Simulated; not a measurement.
# Geometry relaxation, with input and output: Al₃As₄H₈ (part 1 of 3)

Al₃As₄H₈ (slab, 15 atoms in the cell), computed with DFT PBE+D3(BJ), scalar-relativistic, plane waves, PAW, spin-polarised.

It belongs to a series of runs on one base structure; here: Al vacancy, atoms relaxed.

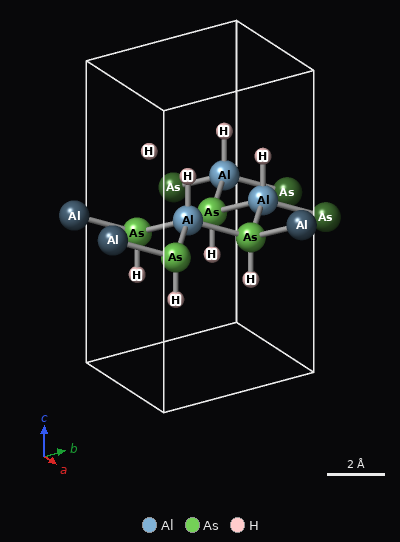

**Figure 1.** The structure as given in the input (ball-and-stick view of the cell of the calculation, with the vacuum cut short, seen slightly off an axis; neighbours outside the cell are drawn fainter).

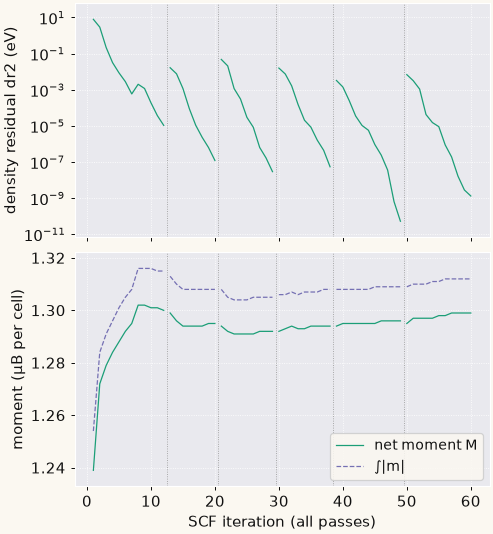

**Figure 2.** Convergence of the self-consistent field: density residual dr2 and magnetic moment against the SCF iteration. The dotted lines part the SCF passes of the relaxation: geometry steps, rejected trials and re-solves on a re-selected basis. The 6 passes take 8 to 12 iterations each, 60 in all. The net moment stays at 1.3 μB per cell.

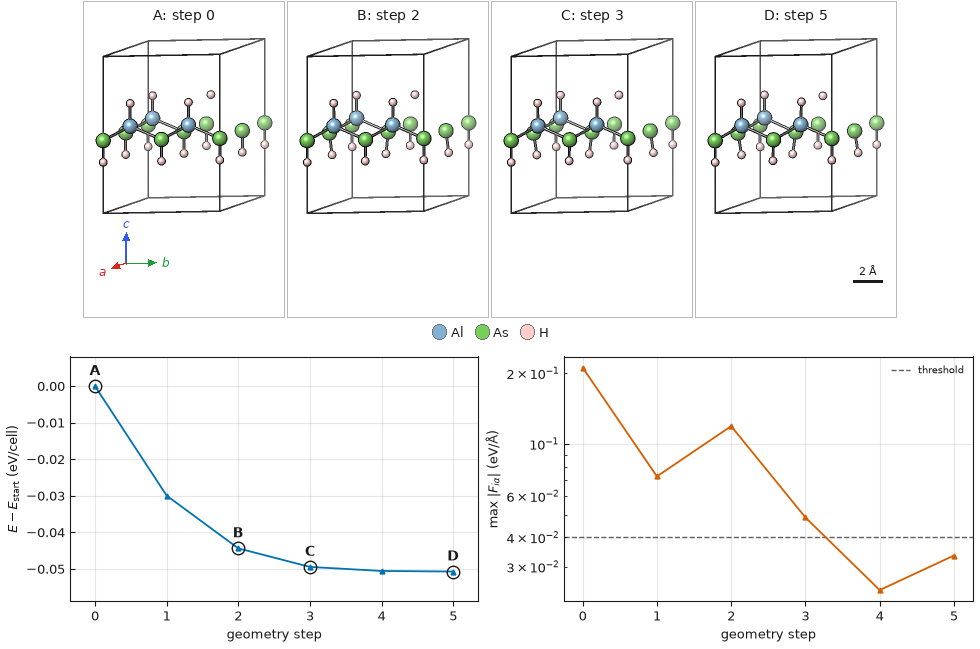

**Figure 3.** Frames of the relaxation (ball-and-stick view of the cell of the calculation, with the vacuum cut short (origin shifted), seen slightly off an axis) above the curves, on which the letters mark them (the first geometry is step 0 here and step 1 in the log).

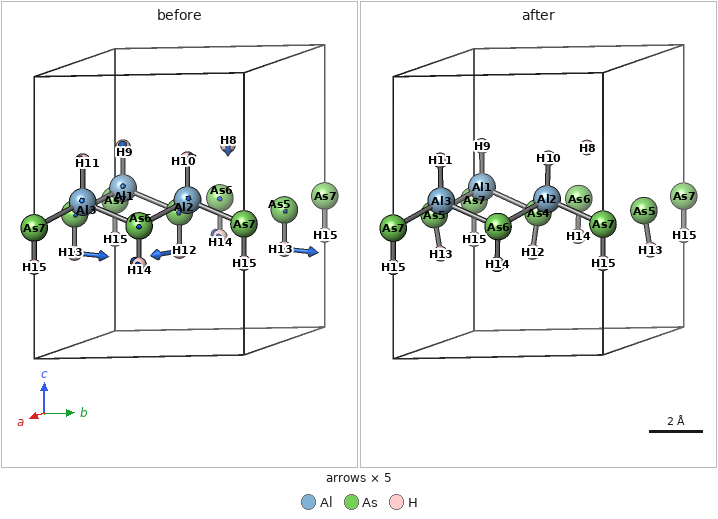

**Figure 4.** Before (left) and after (right) the relaxation, at one scale (ball-and-stick view of the cell of the calculation, with the vacuum cut short (origin shifted), seen slightly off an axis). The blue arrows give the displacements, magnified 5 times. The largest moves, 0.29 Å, are those of H12, H13 and H14. By element the largest moves are H 0.29 Å, Al 0.05 Å, As 0.04 Å. The cell doesn't change. Among the contacts that change: Al1–As4 2.479 → 2.500 Å, As4–H12 1.518 → 1.528 Å, Al1–As7 2.479 → 2.475 Å. Among the angles that change: Al2–As6–H14 108.8° → 105.1°, As5–Al3–As6 110.1° → 107.2°, As5–Al3–H11 108.8° → 111.2°. The energy falls by 50.7 meV per cell of the calculation in 5 geometry steps. Largest force component: 0.21 eV/Å at the start, 0.034 eV/Å at the end. (Atoms are counted from 1 in the order of the input.)

The input that produced these results follows, with the program's output.

**Input file**
```yaml
crystal:
  lattice:
    - [8.1304860314, 0.0, 0.0]
    - [-4.0652430157, 7.0412074483, 0.0]
    - [0.0, 0.0, 21.9042503617]
  atoms:
    - { symbol: Al, position: [0.1666666667, 0.8333333333, 0.5166313272] }
    - { symbol: Al, position: [0.6666666667, 0.3333333333, 0.5166313272] }
    - { symbol: Al, position: [0.6666666667, 0.8333333333, 0.5166313272] }
    - { symbol: As, position: [0.3333333333, 0.1666666667, 0.4801609589], spin: 0.5 }
    - { symbol: As, position: [0.3333333333, 0.6666666667, 0.4801609589], spin: 0.5 }
    - { symbol: As, position: [0.8333333333, 0.1666666667, 0.4801609589] }
    - { symbol: As, position: [0.8333333333, 0.6666666667, 0.4801609589] }
    - { symbol: H, position: [0.1666666667, 0.3333333333, 0.5891208395], spin: 0.5 }
    - { symbol: H, position: [0.1666666667, 0.8333333333, 0.5891208395] }
    - { symbol: H, position: [0.6666666667, 0.3333333333, 0.5891208395] }
    - { symbol: H, position: [0.6666666667, 0.8333333333, 0.5891208395] }
    - { symbol: H, position: [0.3333333333, 0.1666666667, 0.4108791605] }
    - { symbol: H, position: [0.3333333333, 0.6666666667, 0.4108791605] }
    - { symbol: H, position: [0.8333333333, 0.1666666667, 0.4108791605] }
    - { symbol: H, position: [0.8333333333, 0.6666666667, 0.4108791605] }
basis:
  ecutwfc: 600.0
  fft_grid_basis: typed
kpoints:
  mp_grid: { grid: [6, 6, 1] }
hamiltonian:
  xc: pbe
  dispersion: d3bj
  pseudopotentials: { kind: paw }
scf:
  occupations: { method: gaussian, width: 0.05 }
output:
  forces: true
  eigenvalues: true
  populations: true
efield:
  axis: 3
  dipole_correction: true
  ramp_width: 0.04
magnetization:
  spin_polarized: true
relax:
  adjacent_minimum: "off"
  f_tol: 0.04
  max_steps: 40
```

Launched with:
```bash
dft run input.yaml --threads 2 --pin off --max-ram 4423MiB --backend cpu --events-out ev --progress --plain --runs-dir out
```

**The program's output**
```
Engine: dft, aarch64-unknown-linux-gnu
Pseudopotentials: kind: paw
Pseudopotential: Al, paw, valence charge 3, recommended cutoff 420 eV (normal), Al.paw
Pseudopotential: As, paw, valence charge 15, recommended cutoff 420 eV (normal), As.paw
Pseudopotential: H, paw, valence charge 1, recommended cutoff 420 eV (normal), H.paw
Functional definition: PBE
  parameter kappa = 0.804
  parameter beta = 0.06672455060314922
  exchange = pbe_x(kappa = kappa, mu = beta*pi^2/3)
  correlation = pbe_c(beta = beta)
Crystal: 15 atoms, lattice volume = 1253.984 Å³
Basis set: ecut = 600 eV, 41811 PW (Γ), exchange–correlation on 144×144×360 points (8 copies of the dense FFT grid, shifted against one another)
Bands: 55, of which v1, the nominal top of the filled ones, is band 39 counted from 1 (38 counted from 0)
Symmetry: 2 space group operations
k-points: 13 of 36 (time reversal used)
Non-local potential: Al, projectors of the file, l = 0: 2, l = 1: 2, l = 2: 1
Non-local potential: As, projectors of the file, l = 0: 2, l = 1: 2, l = 2: 3, l = 3: 1
Non-local potential: H, projectors of the file, l = 0: 2, l = 1: 1
PAW form: soft (Blöchl's): semilocal exchange-correlation on the pseudo side does not see the compensation charge
PAW one-centre angular grid: Al, 110 points (default); XC on 64 Gauss nodes
PAW one-centre angular grid: As, 590 points (default); XC on 64 Gauss nodes
PAW one-centre angular grid: H, 110 points (default); XC on 64 Gauss nodes
Starting moments: Σ|m| = 1.5 μB on 3 of 15 sites
Initial wavefunctions: pseudopotential atomic-orbital guess
Functional: x = pbe(κ = 0.804, μ = 0.2195149727645171), c = pbe(β = 0.06672455060314922)
SCF iter   1: F=—  HF=-21163.531901 eV  |F-HF|=—  |Δ(HF+E_count)|=         —  Δρ=1.48e-2 (↑1.48e-2 ↓1.46e-2)  dr2=7.84e0  dr2_m=7.12e-1  M=1.239 μB ∫|m|=1.254 μB  β_m=0.30  ethr=3.10e-3  p=0.000 e·Å  D=1.75e-8 V/Å  ΔV_dip=-0.00 eV  dr2_dipole=1.59e-1  V_vac-E_F(+/−)=6.31/6.31 eV  ⟨swp⟩=8.2  Hψ=7123  notcnv=0  defer=3
efield: sawtooth ramp at fractional position 0.9800 (placed from the atoms, in the widest stretch of the axis that holds none; the zero of the levels goes with the place), width 0.0400; the density the first Hamiltonian is built on has a dipole p = 0.000 e·Å; the dipole correction subtracts the counter field D = 1.75e-8 V/Å, which shifts the + side's vacuum level by -0.00 eV against the − side's; the planar-averaged density in the ramp window peaks in size at 1.3e-7 e/Å³
preconditioner: auto → LDOS  [metal: Δε(μ)=0.024 eV  Ē_g=8.956 eV  σ=0.050 eV  W_gap=0.26  n_scr=106 (ndim 8)  ℏωp=6.2 eV  f_vac=0.703  D(μ)=6.02/eV (n_scr^D=12)]
spin=Collinear: LDOS preconditioning applied to the charge; magnetization (m = ρ↑ − ρ↓) channel mixes plain (no charge-response kernel on spin).
SCF iter   2: F=—  HF=-21162.018488 eV  |F-HF|=—  |Δ(HF+E_count)|=    1.51e0  Δρ=9.69e-3 (↑9.69e-3 ↓9.45e-3)  dr2=2.90e0  dr2_m=3.68e-1  M=1.272 μB ∫|m|=1.284 μB  β_m=0.30  ethr=3.10e-3  p=-0.286 e·Å  D=-4.12e-2 V/Å  ΔV_dip=0.90 eV  dr2_dipole=1.60e-2  V_vac-E_F(+/−)=6.58/5.68 eV  ⟨swp⟩=3.1  Hψ=2260  notcnv=0  defer=206  κ⁻¹=1.0e0(r=1)
SCF iter   3: F=—  HF=-21161.239144 eV  |F-HF|=—  |Δ(HF+E_count)|=   7.79e-1  Δρ=4.61e-3 (↑4.61e-3 ↓4.38e-3)  dr2=2.15e-1  dr2_m=1.86e-1  M=1.279 μB ∫|m|=1.291 μB  β_m=0.30  ethr=3.10e-3  p=-0.507 e·Å  D=-7.32e-2 V/Å  ΔV_dip=1.60 eV  dr2_dipole=4.68e-3  V_vac-E_F(+/−)=6.49/4.88 eV  ⟨swp⟩=3.8  Hψ=2018  notcnv=0  defer=206  κ⁻¹=2.3e-2(r=2)
SCF iter   4: F=—  HF=-21161.257683 eV  |F-HF|=—  |Δ(HF+E_count)|=   1.85e-2  Δρ=2.99e-3 (↑2.99e-3 ↓2.90e-3)  dr2=3.14e-2  dr2_m=9.32e-2  M=1.284 μB ∫|m|=1.296 μB  β_m=0.30  ethr=2.79e-4  p=-0.436 e·Å  D=-6.28e-2 V/Å  ΔV_dip=1.38 eV  dr2_dipole=6.65e-4  V_vac-E_F(+/−)=6.13/4.75 eV  ⟨swp⟩=3.2  Hψ=2352  notcnv=0  defer=216  κ⁻¹=1.3e-3(r=3)
SCF iter   5: F=—  HF=-21161.293841 eV  |F-HF|=—  |Δ(HF+E_count)|=   3.62e-2  Δρ=2.09e-3 (↑2.09e-3 ↓2.06e-3)  dr2=8.57e-3  dr2_m=4.75e-2  M=1.288 μB ∫|m|=1.301 μB  β_m=0.30  ethr=4.08e-5  p=-0.469 e·Å  D=-6.76e-2 V/Å  ΔV_dip=1.48 eV  dr2_dipole=1.04e-4  V_vac-E_F(+/−)=6.09/4.61 eV  ⟨swp⟩=2.7  Hψ=1870  notcnv=0  defer=216  κ⁻¹=5.8e-4(r=4)
SCF iter   6: F=—  HF=-21161.316302 eV  |F-HF|=—  |Δ(HF+E_count)|=   2.25e-2  Δρ=1.47e-3 (↑1.47e-3 ↓1.47e-3)  dr2=2.78e-3  dr2_m=2.43e-2  M=1.292 μB ∫|m|=1.305 μB  β_m=0.30  ethr=1.11e-5  p=-0.454 e·Å  D=-6.55e-2 V/Å  ΔV_dip=1.44 eV  dr2_dipole=3.23e-5  V_vac-E_F(+/−)=6.05/4.62 eV  ⟨swp⟩=2.4  Hψ=1998  notcnv=0  defer=216  κ⁻¹=1.6e-4(r=5)
SCF iter   7: F=—  HF=-21161.330064 eV  |F-HF|=—  |Δ(HF+E_count)|=   1.38e-2  Δρ=1.05e-3 (↑1.05e-3 ↓1.05e-3)  dr2=5.80e-4  dr2_m=1.27e-2  M=1.295 μB ∫|m|=1.308 μB  β_m=1.20  ethr=3.61e-6  p=-0.459 e·Å  D=-6.62e-2 V/Å  ΔV_dip=1.45 eV  dr2_dipole=1.49e-7  V_vac-E_F(+/−)=6.05/4.60 eV  ⟨swp⟩=2.0  Hψ=1631  notcnv=0  defer=216
Mixer restart at iter 7: flushing history
spin-set hold released at iteration 7 (site moments contracting): the magnetisation degrees of freedom join the quasi-Newton model from the next iteration; the mixer history was flushed
SCF iter   8: F=—  HF=-21161.349510 eV  |F-HF|=—  |Δ(HF+E_count)|=   1.94e-2  Δρ=2.09e-4 (↑2.09e-4 ↓2.08e-4)  dr2=1.99e-3  dr2_m=3.66e-4  M=1.302 μB ∫|m|=1.316 μB  β_m=0.32  ethr=7.53e-7  p=-0.460 e·Å  D=-6.63e-2 V/Å  ΔV_dip=1.45 eV  dr2_dipole=1.14e-4  V_vac-E_F(+/−)=6.06/4.61 eV  ⟨swp⟩=3.9  Hψ=2626  notcnv=0  defer=216
density mixer auto → msr1: a metal under ldos (density of states about μ 0.42 of a free-electron gas's, 106 screened modes)
SCF iter   9: F=—  HF=-21161.352892 eV  |F-HF|=—  |Δ(HF+E_count)|=   3.38e-3  Δρ=1.79e-4 (↑1.79e-4 ↓1.75e-4)  dr2=1.16e-3  dr2_m=2.70e-4  M=1.302 μB ∫|m|=1.316 μB  β_m=0.66  ethr=7.53e-7  p=-0.453 e·Å  D=-6.54e-2 V/Å  ΔV_dip=1.43 eV  dr2_dipole=4.16e-5  V_vac-E_F(+/−)=6.04/4.61 eV  ⟨swp⟩=2.0  Hψ=2012  notcnv=0  defer=216
SCF iter  10: F=—  HF=-21161.357399 eV  |F-HF|=—  |Δ(HF+E_count)|=   4.51e-3  Δρ=5.20e-5 (↑5.20e-5 ↓4.30e-5)  dr2=1.89e-4  dr2_m=1.04e-5  M=1.301 μB ∫|m|=1.316 μB  β_m=0.66  ethr=7.53e-7  p=-0.448 e·Å  D=-6.46e-2 V/Å  ΔV_dip=1.42 eV  dr2_dipole=1.95e-5  V_vac-E_F(+/−)=6.02/4.60 eV  ⟨swp⟩=2.4  Hψ=1811  notcnv=0  defer=216
SCF iter  11: F=—  HF=-21161.357569 eV  |F-HF|=—  |Δ(HF+E_count)|=   1.70e-4  Δρ=2.70e-5 (↑2.70e-5 ↓1.86e-5)  dr2=3.67e-5  dr2_m=1.71e-6  M=1.301 μB ∫|m|=1.315 μB  β_m=0.78  ethr=2.45e-7  p=-0.443 e·Å  D=-6.39e-2 V/Å  ΔV_dip=1.40 eV  dr2_dipole=3.08e-7  V_vac-E_F(+/−)=6.00/4.60 eV  ⟨swp⟩=2.0  Hψ=1738  notcnv=0  defer=216
SCF iter  12: F=-21161.357580 eV  HF=-21161.357585 eV  |F-HF|=5.06e-6  |Δ(HF+E_count)|=   1.66e-5  Δρ=1.30e-5 (↑1.30e-5 ↓7.70e-6)  dr2=1.05e-5  dr2_m=4.01e-7  M=1.300 μB ∫|m|=1.315 μB  ethr=4.77e-8  p=-0.444 e·Å  D=-6.40e-2 V/Å  ΔV_dip=1.40 eV  dr2_dipole=2.13e-7  V_vac-E_F(+/−)=6.00/4.60 eV  ⟨swp⟩=19.4  Hψ=9050  notcnv=0
SCF 1 converged in 12 iterations: F = -21161.357580 eV  dr2 = 1.05e-5
  greatest PAW one-centre occupation: 0.999 electrons in one spin orbital (limit 2), on the As atom at site 3 (counted from 0), in its partial waves of l = 2
relax step   1: F+E_penalty+E_count = -21161.35758009 eV  Δ(F+E_penalty+E_count) = +0.000e0 eV  max|allowed force component| = 2.116e-1 eV/Å  Δτ_max = 0.0000 Å  (12 SCF iters, dr2 threshold 4.00e-5 eV, accepted)
Initial density: handed on by an earlier stage of this run
Starting moments: Σ|m| = 1.5 μB on 3 of 15 sites; this step starts from the density that it was given
Initial wavefunctions: those handed on with the density
iter 1 solved again at ethr=1.83e-5 eV; its pass at ethr=3.10e-3 eV (dr2=1.41e-2 eV) is discarded
```

Time and hardware: the PBE+D3(BJ) relaxation behind this (15 atoms in its input) took 19 min on 2 threads of Arm Neoverse V2, with a peak memory of 3.5 GiB. The host was shared, and the program was a development build.
